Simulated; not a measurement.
# The MoSi2N4 monolayer under a gate

Aim: charge, voltage and capacitance of the MoSi2N4 monolayer in a field-effect set-up.

Program: an electronic-structure code. Level of theory: plane-wave DFT, PBE-D3(BJ), built-in PAW (set soft_1); PAW set soft_1, in the first sound run; inputs show where later runs differ. Results are calculated unless marked as measured.

## 1. The starting structure

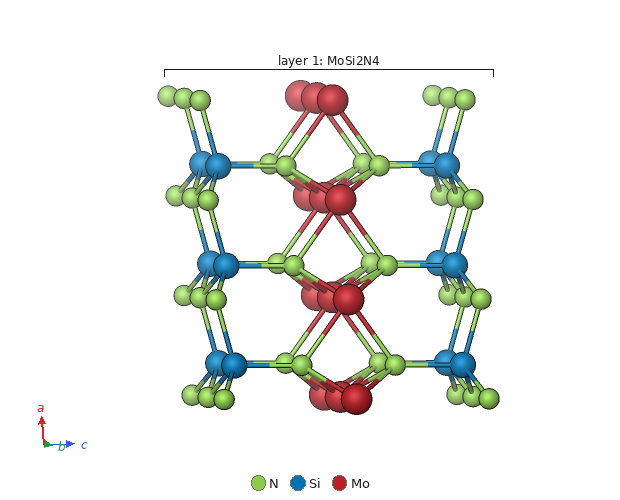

Start, viewed from the side, with the c axis across the page; nitrogen green, silicon blue, molybdenum red. 3×2×1 cells are drawn. Bonds to atoms that aren't drawn are left out. Some periodic images of atoms are drawn too.

The cell holds 7 atoms: 4 N, 2 Si and 1 Mo. Cell: a = 2.920 Å, b = 2.920 Å, c = 44.762 Å, α = 90.0°, β = 90.0°, γ = 120.0°. Vacuum lies along c.

Coordinates:

```xyz
7
Lattice="2.9200 0.0000 0.0000 -1.4600 2.5288 0.0000 0.0000 0.0000 44.7618" Properties=species:S:1:pos:R:3
N     0.0000    0.0000   18.9500
Si    0.0000    1.6859   19.4194
N     0.0000    1.6859   21.1694
Mo    0.0000    0.0000   22.3809
N     0.0000    1.6859   23.5924
Si    0.0000    1.6859   25.3424
N     0.0000    0.0000   25.8118
```

## 2. Relaxing the slab

The starting cell is a guess, so the in-plane lattice and the atoms are relaxed first, with the slab cut off from its images along the normal.

Contents of input.yaml:

```yaml
crystal:
  lattice:
    - [2.92, 0.0, 0.0]
    - [-1.46, 2.5287941791, 0.0]
    - [0.0, 0.0, 44.7617906189]
  atoms:
    - { symbol: "N", position: [0.0, 0.0, 0.4233521434] }
    - { symbol: Si, position: [0.3333333333, 0.6666666667, 0.4338394871] }
    - { symbol: "N", position: [0.3333333333, 0.6666666667, 0.4729353314] }
    - { symbol: Mo, position: [0.0, 0.0, 0.5] }
    - { symbol: "N", position: [0.3333333333, 0.6666666667, 0.5270646686] }
    - { symbol: Si, position: [0.3333333333, 0.6666666667, 0.5661605129] }
    - { symbol: "N", position: [0.0, 0.0, 0.5766478566] }
  periodic: [true, true, false]
kpoints:
  mp_grid: { grid: [12, 12, 1] }
hamiltonian:
  xc: pbe
  dispersion: d3bj
  pseudopotentials: { kind: paw, paw: { folder: soft_1 } }
scf:
  occupations: { method: fermi_dirac, width: 0.05 }
  convergence: { dr2_threshold: 1.0e-09 }
relax:
  f_tol: 0.004
  max_steps: 90
  cell: {}
output:
  write_potential: true
  write_density: true
  volumetric_format: npy
```

Launch:

```sh
> dft run input.yaml --threads 4 --pin off --max-ram 16384MiB --backend cpu --events-out ev --progress --plain --runs-dir out
```

Numbers of over 12 decimals in the logs are rounded to 6 here.

Log:

```text
Warning: relax.cell: scf.convergence.dr2_threshold = 1e-9 eV is looser than the 2.46201478023e-10 eV advised for a relaxation that steers and ends on the stress (1e-10 eV for each atom of the cell: 7, times the square of relax.cell.stress_2d_tol = 0.05 N/m over 16.9 Å (the atoms' height at the walk's start and 5 Å past either face), 2.965e-2 GPa, over a crystal's default 0.05). What an SCF threshold leaves in a stress goes as its square root, and in the free energy as the threshold itself, and one threshold admits the most on a small cell: [figures from the program's tests cut] Set scf.convergence.dr2_threshold to 2.46201478023e-10 eV or tighter. [rest of the remark cut]
Engine: dft, x86_64-unknown-linux-gnu
Pseudopotentials: kind: paw
Pseudopotential: N, paw, valence charge 5, recommended cutoff 420 eV (normal), soft_1/N.paw
Pseudopotential: Si, paw, valence charge 4, recommended cutoff 420 eV (normal), soft_1/Si.paw
Pseudopotential: Mo, paw, valence charge 14, recommended cutoff 420 eV (normal), soft_1/Mo.paw
Functional definition: PBE
  parameter kappa = 0.804
  parameter beta = 0.066725
  exchange = pbe_x(kappa = kappa, mu = beta*pi^2/3)
  correlation = pbe_c(beta = beta)
Crystal: 7 atoms, lattice volume = 330.525 Å³
Basis set: ecut = 420 eV, 6413 PW (Γ), exchange–correlation on 40×40×600 points (8 copies of the dense FFT grid, shifted against one another)
Bands: 28, of which v1, the nominal top of the filled ones, is band 21 counted from 1 (20 counted from 0)
Symmetry: 12 space group operations
Space group: P-6m2 (ITA 187), of the structure as read, at distance tolerance 6.9e-5 Å
k-points: 19 of 144 (time reversal used)
Non-local potential: N, projectors of the file, l = 0: 2, l = 1: 2, l = 2: 1
Non-local potential: Si, projectors of the file, l = 0: 2, l = 1: 2, l = 2: 1
Non-local potential: Mo, projectors of the file, l = 0: 3, l = 1: 2, l = 2: 2, l = 3: 1
PAW form: soft (Blöchl's): semilocal exchange-correlation on the pseudo side does not see the compensation charge
PAW one-centre angular grid: N, 110 points (default); XC on 64 Gauss nodes
PAW one-centre angular grid: Si, 110 points (default); XC on 64 Gauss nodes
PAW one-centre angular grid: Mo, 590 points (default); XC on 64 Gauss nodes
Initial density: superposition of atomic densities (neutral atoms: chi_scale 0, normalization atom)
Initial wavefunctions: pseudopotential atomic-orbital guess
Functional: x = pbe(κ = 0.804, μ = 0.219515), c = pbe(β = 0.066725)
SCF iter   1: F=—  HF=-7781.620115 eV  |F-HF|=—  |Δ(HF+E_count)|=         —  Δρ=9.71e-2  dr2=3.63e1  ethr=3.10e-3  ⟨swp⟩=17.6  Hψ=5143  notcnv=0  defer=1
preconditioner: auto → Resta (q_TF=auto, 1.934 Å⁻¹)  ε∞=1.8  [insulator: Δε(μ)=1.999 eV  Ē_g=13.684 eV  σ=0.050 eV  W_gap=1.00  n_scr=26 (ndim 8)  ℏωp=11.9 eV  f_vac=0.758  D(μ)=0.00/eV (n_scr^D=0)  ε∞_Penn≈1.8  vacuum switching on, ρ_ref=1.4e-2 e/Å³]
SCF iter   2: F=—  HF=-7774.632223 eV  |F-HF|=—  |Δ(HF+E_count)|=    6.99e0  Δρ=6.46e-2  dr2=1.98e1  ethr=3.10e-3  ⟨swp⟩=6.5  Hψ=2231  notcnv=0  defer=26
preconditioner: auto → LDOS  [insulator: Δε(μ)=0.242 eV  Ē_g=11.172 eV  σ=0.050 eV  W_gap=0.84  n_scr=26 (ndim 8)  ℏωp=11.9 eV  f_vac=0.763  D(μ)=0.09/eV (n_scr^D=2)  ε∞_Penn≈2.1  β→1.0]
SCF iter   3: F=—  HF=-7772.508905 eV  |F-HF|=—  |Δ(HF+E_count)|=    2.12e0  Δρ=2.56e-2  dr2=3.86e0  ethr=3.10e-3  ⟨swp⟩=5.8  Hψ=1668  notcnv=0  defer=35
SCF iter   4: F=—  HF=-7771.721136 eV  |F-HF|=—  |Δ(HF+E_count)|=   7.88e-1  Δρ=7.34e-3  dr2=2.19e-1  ethr=3.10e-3  ⟨swp⟩=4.9  Hψ=1509  notcnv=0  defer=25
SCF iter   5: F=—  HF=-7771.770920 eV  |F-HF|=—  |Δ(HF+E_count)|=   4.98e-2  Δρ=5.43e-3  dr2=3.88e-1  ethr=5.22e-4  ⟨swp⟩=5.5  Hψ=1704  notcnv=0  defer=35
SCF iter   6: F=—  HF=-7771.694255 eV  |F-HF|=—  |Δ(HF+E_count)|=   7.67e-2  Δρ=1.71e-3  dr2=2.19e-2  ethr=5.22e-4  ⟨swp⟩=4.1  Hψ=1147  notcnv=0  defer=32
SCF iter   7: F=—  HF=-7771.691510 eV  |F-HF|=—  |Δ(HF+E_count)|=   2.75e-3  Δρ=4.39e-4  dr2=6.03e-4  ethr=5.20e-5  ⟨swp⟩=3.6  Hψ=1220  notcnv=0  defer=32
SCF iter   8: F=—  HF=-7771.691538 eV  |F-HF|=—  |Δ(HF+E_count)|=   2.87e-5  Δρ=1.14e-4  dr2=3.64e-5  ethr=1.44e-6  ⟨swp⟩=3.5  Hψ=1193  notcnv=0  defer=32
SCF iter   9: F=—  HF=-7771.691547 eV  |F-HF|=—  |Δ(HF+E_count)|=   9.06e-6  Δρ=4.19e-5  dr2=6.81e-6  ethr=8.66e-8  ⟨swp⟩=4.2  Hψ=1363  notcnv=0  defer=32
SCF iter  10: F=—  HF=-7771.691551 eV  |F-HF|=—  |Δ(HF+E_count)|=   3.11e-6  Δρ=6.95e-6  dr2=2.40e-7  ethr=1.62e-8  ⟨swp⟩=3.3  Hψ=1014  notcnv=0  defer=32
SCF iter  11: F=—  HF=-7771.691515 eV  |F-HF|=—  |Δ(HF+E_count)|=   3.51e-5  Δρ=1.70e-6  dr2=1.14e-8  ethr=5.72e-10  ⟨swp⟩=3.9  Hψ=1309  notcnv=0  defer=32
SCF iter  12: F=-7771.691515 eV  HF=-7771.691515 eV  |F-HF|=2.72e-9  |Δ(HF+E_count)|=   8.33e-9  Δρ=5.25e-7  dr2=5.57e-10  ethr=2.38e-12  ⟨swp⟩=11.9  Hψ=5385  notcnv=0
SCF 1 converged in 12 iterations: F = -7771.691515 eV  dr2 = 5.57e-10
  greatest PAW one-centre occupation: 0.999 electrons in one spin orbital (limit 2), on the Mo atom at site 3 (counted from 0), in its partial waves of l = 0
relax step   1: F+E_penalty+E_count = -7771.69151542 eV  Δ(F+E_penalty+E_count) = +0.000e0 eV  max|allowed force component| = 7.187e-1 eV/Å  Δτ_max = 0.0000 Å  P = -4.799 N/m  Ω = 330.525 Å³  fix = [c, alpha, beta]  reactions: c -0.000 N/m  (12 SCF iters, accepted)
Crystal: 7 atoms, lattice volume = 322.594 Å³
Basis set: ecut = 420 eV, 6293 PW (Γ), exchange–correlation on 40×40×600 points (8 copies of the dense FFT grid, shifted against one another)
Initial density: handed on by an earlier stage of this run
Initial wavefunctions: those handed on with the density
iter 1 solved again at ethr=6.20e-4 eV; its pass at ethr=3.10e-3 eV (dr2=2.61e-1 eV) is discarded
SCF iter   1: F=—  HF=-7771.844453 eV  |F-HF|=—  |Δ(HF+E_count)|=         —  Δρ=8.82e-3  dr2=2.56e-1  ethr=6.20e-4  ⟨swp⟩=2.2  Hψ=5132  notcnv=0
preconditioner: auto → Resta (q_TF=auto, 1.942 Å⁻¹)  ε∞=2.0  [insulator: Δε(μ)=2.262 eV  Ē_g=11.817 eV  σ=0.050 eV  W_gap=1.00  n_scr=26 (ndim 8)  ℏωp=12.1 eV  f_vac=0.762  D(μ)=0.00/eV (n_scr^D=0)  ε∞_Penn≈2.0  vacuum switching on, ρ_ref=1.0e-2 e/Å³]
SCF iter   2: F=—  HF=-7771.800542 eV  |F-HF|=—  |Δ(HF+E_count)|=   4.39e-2  Δρ=4.04e-3  dr2=5.99e-2  ethr=6.11e-4  ⟨swp⟩=4.8  Hψ=1096  notcnv=0  defer=4
SCF iter   3: F=—  HF=-7771.793279 eV  |F-HF|=—  |Δ(HF+E_count)|=   7.26e-3  Δρ=2.80e-3  dr2=2.76e-2  ethr=1.43e-4  ⟨swp⟩=5.0  Hψ=1481  notcnv=0  defer=32
SCF iter   4: F=—  HF=-7771.789659 eV  |F-HF|=—  |Δ(HF+E_count)|=   3.62e-3  Δρ=1.13e-3  dr2=2.86e-3  ethr=6.57e-5  ⟨swp⟩=3.6  Hψ=1029  notcnv=0  defer=32
[...]
SCF iter   7: F=—  HF=-7771.796755 eV  |F-HF|=—  |Δ(HF+E_count)|=   1.45e-7  Δρ=3.64e-6  dr2=2.10e-8  ethr=9.39e-10  ⟨swp⟩=2.9  Hψ=1016  notcnv=0
SCF iter   8: F=-7771.796755 eV  HF=-7771.796755 eV  |F-HF|=3.83e-10  |Δ(HF+E_count)|=   3.01e-8  Δρ=6.22e-7  dr2=9.94e-10  ethr=2.38e-12  ⟨swp⟩=11.9  Hψ=5532  notcnv=0
SCF 3 converged in 8 iterations: F = -7771.796755 eV  dr2 = 9.94e-10
relax step   3: F+E_penalty+E_count = -7771.79675533 eV  Δ(F+E_penalty+E_count) = -7.499e-3 eV  max|allowed force component| = 1.239e-1 eV/Å  Δτ_max = 0.0151 Å  P = -0.121 N/m  Ω = 323.063 Å³  energy of the carried Pulay correction = +2.720e-3 eV  fix = [c, alpha, beta]  reactions: c -0.000 N/m  (8 SCF iters, accepted)
[...]
relax step   4: F+E_penalty+E_count = -7771.79741946 eV  Δ(F+E_penalty+E_count) = -6.641e-4 eV  max|allowed force component| = 6.256e-2 eV/Å  Δτ_max = 0.0059 Å  P = -0.384 N/m  Ω = 323.139 Å³  energy of the carried Pulay correction = +2.692e-3 eV  fix = [c, alpha, beta]  reactions: c -0.000 N/m  (8 SCF iters, accepted)
[...]
relax step   5: F+E_penalty+E_count = -7771.79771023 eV  Δ(F+E_penalty+E_count) = -2.908e-4 eV  max|allowed force component| = 1.233e-2 eV/Å  Δτ_max = 0.0008 Å  P = +0.151 N/m  Ω = 322.743 Å³  energy of the carried Pulay correction = +2.838e-3 eV  fix = [c, alpha, beta]  reactions: c +0.000 N/m  (7 SCF iters, accepted)
[...]
relax step   6: F+E_penalty+E_count = -7771.79768062 eV  Δ(F+E_penalty+E_count) = +2.961e-5 eV  max|allowed force component| = 3.697e-4 eV/Å  Δτ_max = 0.0003 Å  P = +0.011 N/m  Ω = 322.878 Å³  energy of the carried Pulay correction = +2.788e-3 eV  fix = [c, alpha, beta]  reactions: c +0.000 N/m  (6 SCF iters, accepted)
[...]
relax step   7: F+E_penalty+E_count = -7771.79531507 eV  Δ(F+E_penalty+E_count) = +2.366e-3 eV  max|allowed force component| = 3.997e-4 eV/Å  Δτ_max = 0.0000 Å  P = -0.061 N/m  Ω = 322.878 Å³  fix = [c, alpha, beta]  reactions: c -0.000 N/m  stress off target by 6.09e-2 N/m on what of the cell is left free  SCF on the basis re-selected at this cell (its energy is not comparable with the rows above)  (5 SCF iters)
[...]
relax step   8: F+E_penalty+E_count = -7771.79533798 eV  Δ(F+E_penalty+E_count) = -2.292e-5 eV  max|allowed force component| = 9.754e-5 eV/Å  Δτ_max = 0.0002 Å  P = -0.000 N/m  Ω = 322.822 Å³  energy of the carried Pulay correction = +2.051e-5 eV  fix = [c, alpha, beta]  reactions: c -0.000 N/m  (6 SCF iters, accepted)
iter 1 solved again at ethr=1.96e-7 eV; its pass at ethr=3.10e-3 eV (dr2=8.23e-5 eV) is discarded
SCF iter   1: F=—  HF=-7771.795258 eV  |F-HF|=—  |Δ(HF+E_count)|=         —  Δρ=3.30e-6  dr2=1.71e-8  ethr=1.96e-7  ⟨swp⟩=6.9  Hψ=8172  notcnv=0
eigensolver tolerance schedule: the retry pair's looser diagonalisation over-reported the residual by 4799.27 of it (diagonalisation noise at 0.44 of the residual, at the tolerance the schedule requests for it); recorded, not acted on — ethr = c·dr2/N_el stays at c = 1.0e-1
SCF iter   2: F=—  HF=-7771.795316 eV  |F-HF|=—  |Δ(HF+E_count)|=   5.74e-5  Δρ=1.89e-6  dr2=1.31e-8  ethr=4.08e-11  ⟨swp⟩=6.6  Hψ=2323  notcnv=0
SCF iter   3: F=—  HF=-7771.795316 eV  |F-HF|=—  |Δ(HF+E_count)|=   2.09e-9  Δρ=1.17e-6  dr2=2.79e-9  ethr=3.12e-11  ⟨swp⟩=2.8  Hψ=747  notcnv=0
SCF iter   4: F=-7771.795316 eV  HF=-7771.795316 eV  |F-HF|=9.82e-11  |Δ(HF+E_count)|=  1.62e-10  Δρ=7.65e-7  dr2=9.57e-10  ethr=2.38e-12  ⟨swp⟩=18.2  Hψ=5680  notcnv=0
SCF 9 converged in 4 iterations: F = -7771.795316 eV  dr2 = 9.57e-10
relax step   9: F+E_penalty+E_count = -7771.79531555 eV  Δ(F+E_penalty+E_count) = +2.244e-5 eV  max|allowed force component| = 1.216e-4 eV/Å  Δτ_max = 0.0000 Å  P = -0.001 N/m  Ω = 322.822 Å³  fix = [c, alpha, beta]  reactions: c -0.000 N/m  stress off target by 6.03e-4 N/m on what of the cell is left free  SCF on the basis re-selected at this cell (its energy is not comparable with the rows above)  (4 SCF iters)
basis re-selected at this cell: Δ(F+E_penalty+E_count) = +2.244e-5 eV, ΔP = -0.000 N/m vs the last step (what re-selecting the basis moved, of the pressure what is left beyond the Pulay correction that the steps carried, after the strain that the cell walked since its last selection, with what the two solves' SCF thresholds leave and, on support functions, any second-order correction that the steps lacked; it is no m [...]
WARN: The output density's exchange-correlation potential varies sharply where the density is thin. Do not read a vacuum level from v_tot or v_xc, or from such a field of the output density. On a cell that repeats whose density bears no net charge and no dipole along the vacuum's axis use v_es (v_loc + v_h of the components); under efield.dipole_correction with no amplitude use v_es + v_field, which holds any externa [...]
SCF converged after 4 iterations
Free energy (F): -7771.795316 eV
Harris-Foulkes:  -7771.795316 eV  (|F-HF|=9.82e-11)
Internal energy: -7771.795316 eV  (E = F + TS)
E sigma→0 (E₀):  -7771.795316 eV
Fermi energy:    -4.521231 eV
--- Per-component energies (eV) ---
  E_band       = -815.349477
  E_kinetic    = 1037.015969
  E_local      = -191156.350255  (includes V_loc(G=0)·N_el)
  E_nonlocal   = 328.322651
  E_hartree    = 94921.318536
  E_xc         = -531.857393
  E_vxc        = -623.271543  (∫ρ·V_xc dr)
  E_paw        = -4747.219000  (= ΣΔE_a)
  E_vpaw       = -243.701763  (= ΣTr[D̂ρ^β])
  E_aug_tail   = 0.003590  (compensation charges beyond the density's cutoff)
  E_ewald      = 92378.820734
  E_disp       = -1.850146  (pairwise vdW)
  E_smearing   = -0.000000  (= −TS)
  E_closure    = -0.000000  (closes the sum)
  Σ components = -7771.795316   (vs F -7771.795316, Δ=0.00e0)
--- Forces (eV/Å), atoms counted from 1 ---
  atom   1  N      0.00000000     0.00000000    -0.00006849
  atom   2  Si     0.00000000    -0.00000000    -0.00007692
  atom   3  N      0.00000000     0.00000000     0.00012158
  atom   4  Mo     0.00000000     0.00000000    -0.00000000
  atom   5  N      0.00000000     0.00000000    -0.00012158
  atom   6  Si     0.00000000    -0.00000000     0.00007692
  atom   7  N      0.00000000     0.00000000     0.00006849
  max |Σ_I F_I| component: 3.70e-16 eV/Å
--- 2D stress c σ (N/m, compression-positive) ---
       -0.000603      -0.000000      -0.000000
       -0.000000      -0.000603       0.000000
       -0.000000       0.000000      -0.000000
  P = ½ c Tr σ = -0.0006 N/m
--- Band table (eV; the first three rows and the last of 19) ---
  k-point 0: bands = [... 17 lower, -7.8429, -7.8429, -7.7803, -5.5429, -2.5620, -2.5620, -2.2628, -2.2628, ... 3 higher]
  k-point 1: bands = [... 17 lower, -8.1145, -7.9876, -7.5477, -5.6247, -2.7375, -2.5896, -2.3717, -2.0693, ... 3 higher]
  k-point 2: bands = [... 17 lower, -8.3675, -8.3417, -7.5875, -5.9996, -2.8390, -2.6457, -2.3482, -1.6001, ... 3 higher]
  k-point 18: bands = [... 17 lower, -9.5066, -7.5627, -6.8494, -5.8930, -3.5027, -2.1855, -1.3521, -0.3312, ... 3 higher]
  ° read free of the cell's end (the report's vacuum.weakly_bound_levels)
--- Relaxed structure (7 steps of the walk, 7 accepted, 2 SCFs on fresh bases) ---
  F+E_penalty+E_count = -7771.79531555 eV   max|allowed force component| = 1.216e-4 eV/Å   (the final SCF, on the basis selected at the relaxed cell)
  cell:  # Å, volume = 322.8224 Å³
    - [2.885777, 0, 0]
    - [-1.442889, 2.499156, 0]
    - [0, 0, 44.7617906189]
  atoms:
    - { symbol: N, position: [1.0214731420370887e-17, -5.2074897958358853e-17, 0.421161] }
    - { symbol: Si, position: [0.333333, 0.666667, 0.432893] }
    - { symbol: N, position: [0.333333, 0.666667, 0.472004] }
    - { symbol: Mo, position: [1.057355261855499e-17, -5.1357255561990646e-17, 0.500000] }
    - { symbol: N, position: [0.333333, 0.666667, 0.527996] }
    - { symbol: Si, position: [0.333333, 0.666667, 0.567107] }
    - { symbol: N, position: [1.0932373816739112e-17, -5.06396131656224e-17, 0.578839] }
```

The job ended after 36 s (4 threads of Intel Xeon Platinum 8375C at 2.90GHz (Ice Lake), shared host; peak memory 0.75 GiB).

The steps of the relaxation:

```
step  energy less that of the first step (eV)  largest force component (eV/Å)  volume (Å³)
   1                                   0.0000                          0.7187       330.52
   2                                  -0.0977                          0.3404       322.59
   3                                  -0.1052                          0.1239       323.06
   4                                  -0.1059                          0.0626       323.14
   5                                  -0.1062                          0.0123       322.74
   6                                  -0.1062                          0.0004       322.88
  7*                                  -0.1038                          0.0004       322.88
   8                                  -0.1038                          0.0001       322.82
  9*                                  -0.1038                          0.0001       322.82
```

Relaxation steps marked * repeat the geometry before them on a plane-wave basis chosen anew for their cell, so energy and pressure can jump there.

Forces are held to the 12 operations that the run works with; a distortion that breaks them can't arise in this run.

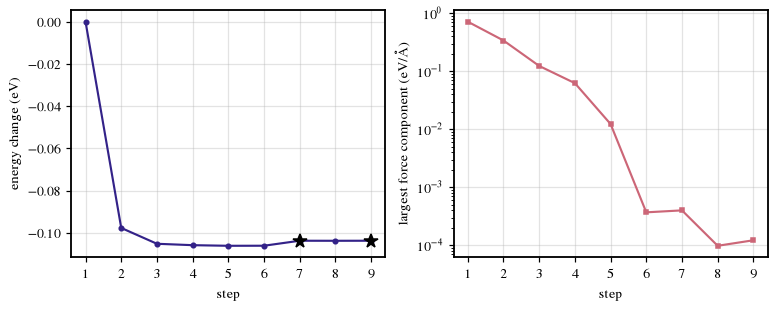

Energy and largest force along the relaxation. Stars mark steps on a basis chosen anew.

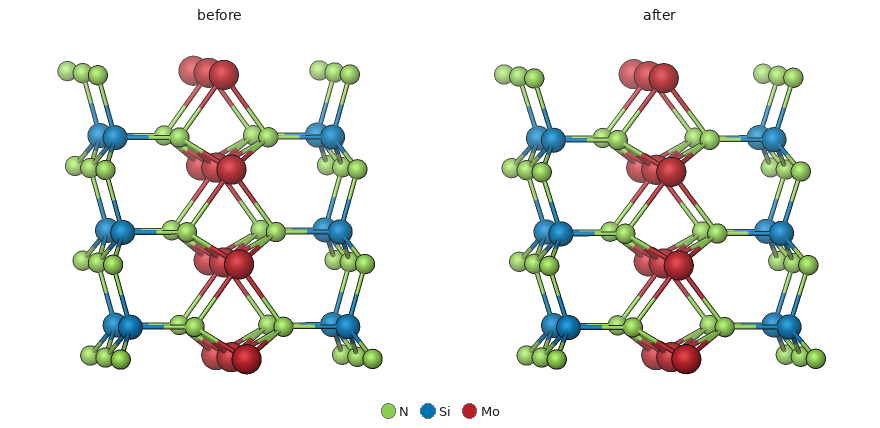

The structure before and after the relaxation, drawn at the same scale. Bonds to atoms that aren't drawn are left out.

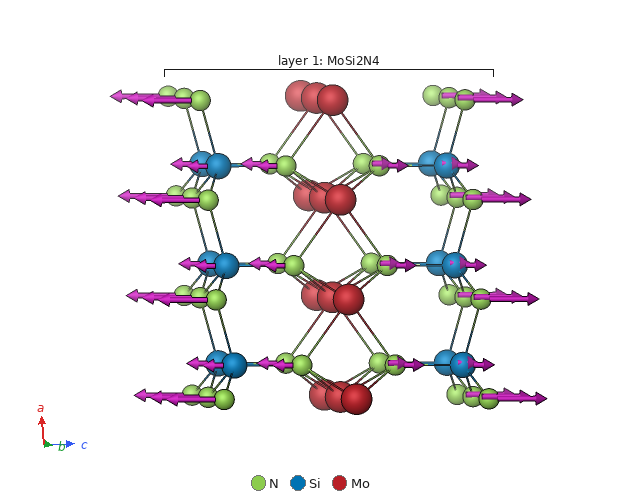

Displacements in the relaxation, exaggerated, measured against the changing cell; the longest in the cell stands for 0.10 Å. Bonds to atoms that aren't drawn are left out. 3×2×1 cells are drawn. Some periodic images of atoms are drawn too.

```
cell as run  before  after  change
      a (Å)   2.920  2.886  -1.2 %
      b (Å)   2.920  2.886  -1.2 %
```

The atoms that moved most (Å, along periodic axes as changes of fractional coordinates times the final cell, across vacuum about the mean position):

```
atom     dx     dy      dz  length
  N7  0.000  0.000   0.098   0.098
  N1  0.000  0.000  -0.098   0.098
 Si6  0.000  0.000   0.042   0.042
 Si2  0.000  0.000  -0.042   0.042
  N5  0.000  0.000   0.042   0.042
  N3  0.000  0.000  -0.042   0.042
```

Final coordinates:

```xyz
7
Lattice="2.8858 0.0000 0.0000 -1.4429 2.4992 0.0000 0.0000 0.0000 44.7618" Properties=species:S:1:pos:R:3
N     0.0000    0.0000   18.8519
Si    0.0000    1.6661   19.3770
N     0.0000    1.6661   21.1278
Mo    0.0000    0.0000   22.3809
N     0.0000    1.6661   23.6340
Si    0.0000    1.6661   25.3847
N     0.0000    0.0000   25.9099
```

Numbers from this step:

- gap on the k-mesh: 2.040 eV

The lattice constant a goes from 2.920 to 2.886 Å.

[end of part 1 of 4]

[Logs are printed without paths, hosts, clocks, repeated set-up lines and the standing remarks that a program may print on its own settings, such as how far it seeks lower states.]

[Hosts, paths, dates, database ids (printed as entryN), source tags and the programs' standing remarks are cut or masked in the printed files.]

[Maps of the electrostatic potential energy from the program leave out the sawtooth potential of an applied field or a dipole correction, so their vacuum need not be flat; planar profiles and work functions include it.]
